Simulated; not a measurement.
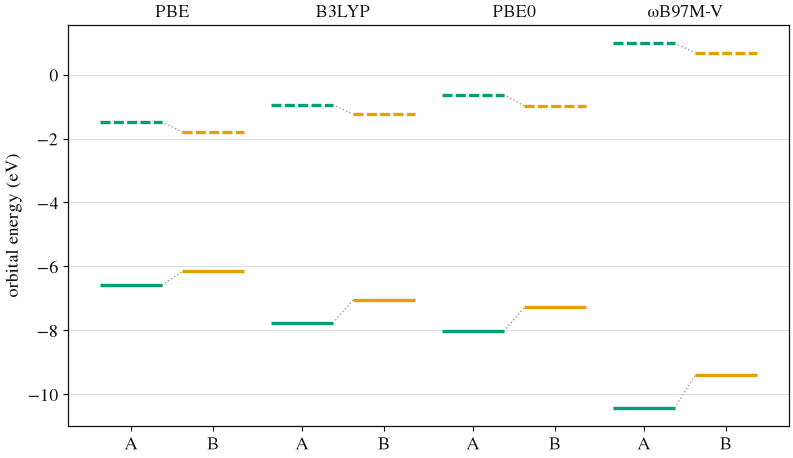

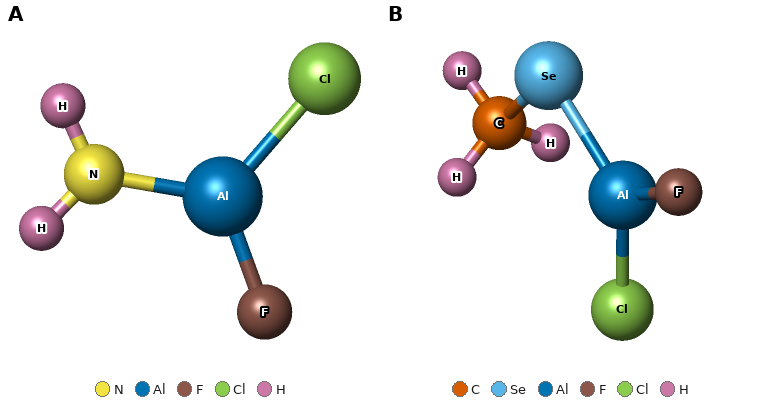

One change: A, AlNH₂ClF (SMILES [NH2][Al]([F])[Cl]), becomes B, CH₃AlClFSe (SMILES C[Se][Al]([F])[Cl]). NH₂ on Al is replaced by CH₃Se (bound through Se). HOMO (solid) and LUMO (dashed) computed in def2-TZVPP at PBE0-D4/def2-TZVP geometries, both minima by their frequencies, gas phase. Empty levels above zero depend strongly on the basis.

What does the change do to HOMO and LUMO?

Answer. PBE: the HOMO rises by 0.43 eV, the LUMO falls by 0.33 eV, and the separation goes from 5.11 to 4.36 eV. B3LYP: the HOMO rises by 0.73 eV, the LUMO falls by 0.30 eV, and the separation goes from 6.84 to 5.80 eV. PBE0: the HOMO rises by 0.75 eV, the LUMO falls by 0.35 eV, and the separation goes from 7.41 to 6.31 eV. ωB97M-V: the HOMO rises by 1.02 eV, the LUMO falls by 0.29 eV, and the separation goes from 11.41 to 10.09 eV.

Do the functionals agree on the effect?

Answer. They agree on the direction for both levels; the HOMO shift lies between 0.43 and 1.02 eV and the LUMO shift between −0.35 and −0.29 eV, while the separations themselves differ by up to 6.3 eV between functionals.

Note: one conformer of each flexible molecule.
